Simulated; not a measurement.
# Band structure of GeH

A single layer of GeH with a hexagonal cell, 3.8 Å from its lowest to its highest nuclei, with a = 3.993 Å in the plane. These bands were taken from a PBEsol calculation by the program (a plane-wave cutoff of 420 eV and 6 × 6 × 1 k-points). Dots are the computed points. Zero is the top of the valence band.

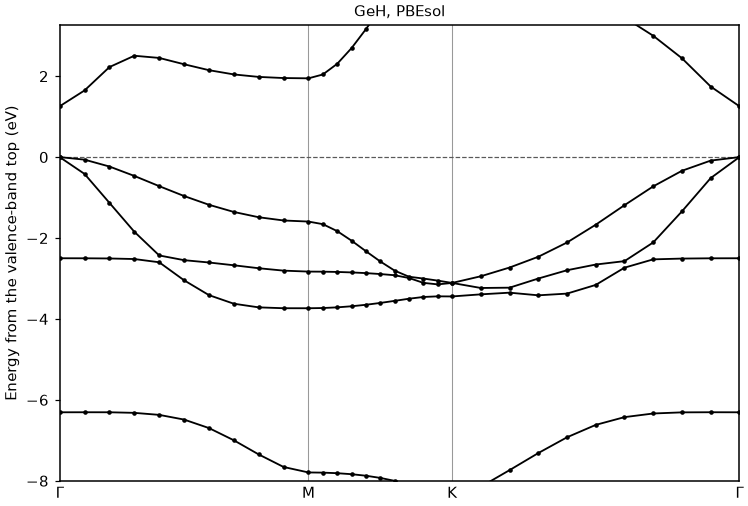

**Where on the path does the valence band peak?** At Γ.

**Where is the bottom of the conduction band?** At Γ.

**Is the gap on this path direct, and how large is it?** Direct, 1.26 eV.

Gaps from PBEsol tend to fall short of measured ones, often by a third or more. Spin–orbit coupling isn't included.

Cost of the run (SCF and bands, PBEsol, GeH, 4 atoms, k-mesh 6×6×1, cutoff 420 eV): 2.7 s of wall time on 4 threads of Arm Neoverse V2, shared host.
